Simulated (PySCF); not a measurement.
Consider C₃H₉SSi (SMILES C[Si+](C)CS) (charge +1).

Input file:

```
{"job": {"kind": "nmr", "xc": "PBE0", "basis": "pcSseg-1"}, "charge": 1, "multiplicity": 1}
C     -1.453691    -1.438963     0.548537
Si    -0.304881    -0.017820     0.103675
C     -0.576729     1.819317     0.420873
C      1.391204    -0.511565    -0.553364
S      2.000961    -0.586123     1.204615
H     -2.222434    -1.126856     1.254945
H     -1.963293    -1.831117    -0.331848
H     -0.903828    -2.265123     1.001995
H     -1.499284     2.160143    -0.046179
H     -0.665760     2.032589     1.486314
H      0.233393     2.433514     0.024047
H      1.981415     0.187572    -1.134590
H      1.484808    -1.507127    -0.977385
H      2.497441     0.651087     1.256224
```

Run with:

```sh
OMP_NUM_THREADS=1 python probes_run.py task.json out
```

Geometry: GFN2-xTB.

Level of theory: PBE0/pcSseg-1, SCF density, gas phase, non-relativistic (PySCF).

Q: What will maps of the electron density and electron localisation function show?

A: C–Si (1.88 Å): the density is about 0.95 e/Å³ at the midpoint; the ELF peaks at about 0.95 between the atoms; a covalent bond.
C–H (1.09 Å): ρ at the midpoint is about 2 e/Å³; the ELF climbs to about 1 towards the hydrogen, as it does in any bond to H (an ordinary covalent bond to hydrogen).

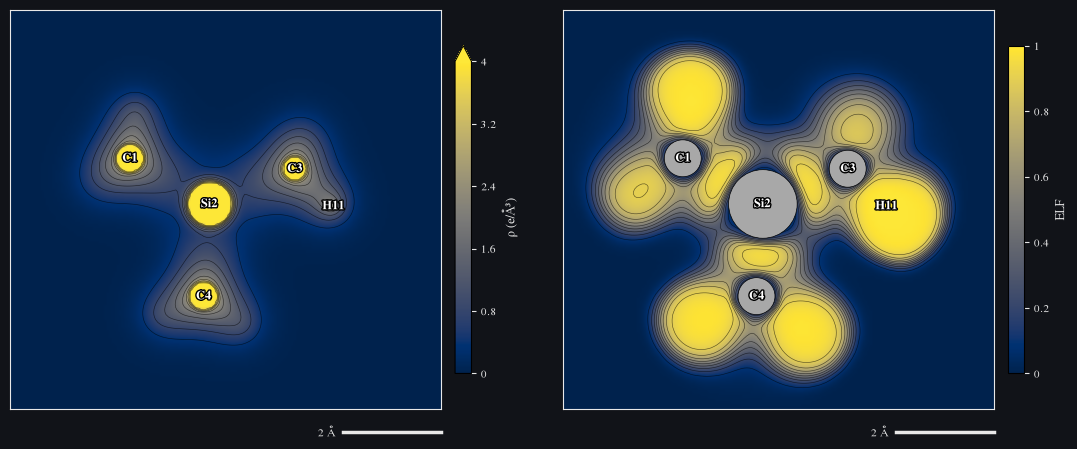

Computed electron density and electron localisation function on the plane of atoms C1, Si2 and C4, in this order. Grey discs cover the atomic cores in the ELF map. 

Time and hardware: the PBE0/pcSseg-1 NMR shielding run behind this (14 atoms in its input) took 9.7 s (wall time) on one thread of AMD EPYC 9R45, with a peak memory of 0.71 GiB. The host was shared with other jobs.
